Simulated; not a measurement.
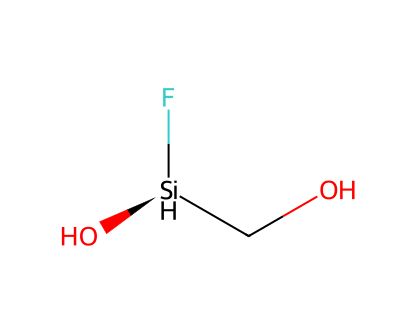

The picture comes from a calculation with the program.

**Transcribe the drawing into SMILES.**

OC[Si@@H](O)F

**What is the molecular formula?**

CH5FO2Si.

**An optimisation with PBE0-D4/def2-TZVP gave a structure of which point group?**

C1.

A run of the PBE0-D4/def2-TZVP relaxation behind this (10 atoms in its input) took 44 s of wall time on 4 threads of Arm Neoverse V1. The host was shared, so the time is rough. The program was a development build.
